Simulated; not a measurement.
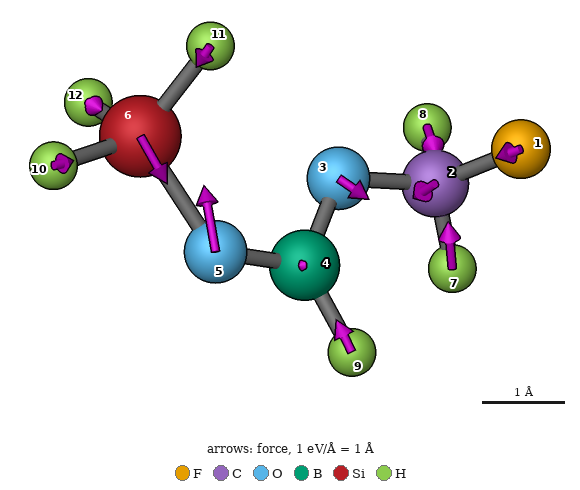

Starting geometry of CH6BFO2Si with the computed forces as purple arrows. Style: ball-and-stick. Shown from a free direction.

The start comes from PBE-D4/def2-SVP.

Computed with an electronic-structure code, RKS PBE0-D4/def2-TZVP. (force threshold 0.005 eV/Å; at most 150 steps)

> What follows when this structure is relaxed?

It isn't relaxed: the largest force vector, on O5, is 0.86 eV/Å. The final displacements follow the starting forces only in part (cosine between the two patterns 0.41). After 8 accepted moves (9 points after the start) the energy has fallen by 0.067 eV. Largest force component: 0.75 eV/Å at the start, 0.0022 eV/Å at the end. The line search rejected the trial step at point 8 of the run, counted from 0. The largest move after the best rigid fit is that of H8, 0.074 Å. By element the largest moves are H 0.074 Å, O 0.067 Å, F 0.045 Å, B 0.044 Å, C 0.023 Å, Si 0.017 Å. Among the contacts that change: O5–Si6 1.705 → 1.660 Å, C2–H8 1.112 → 1.092 Å, C2–H7 1.115 → 1.095 Å, B4–H9 1.217 → 1.198 Å. Among the angles between lasting bonds that change: B4–O5–Si6 127.7° → 130.9°.

Run time: a run of the PBE0-D4/def2-TZVP relaxation behind this (12 atoms in its input) took 45 s of wall time on 4 threads of Arm Neoverse V1. Command: `dft run in.yaml --threads 4 --pin off --events-out ev --progress --plain --max-ram 10444MiB`. The host was shared, so the time is rough. The program was a development build.
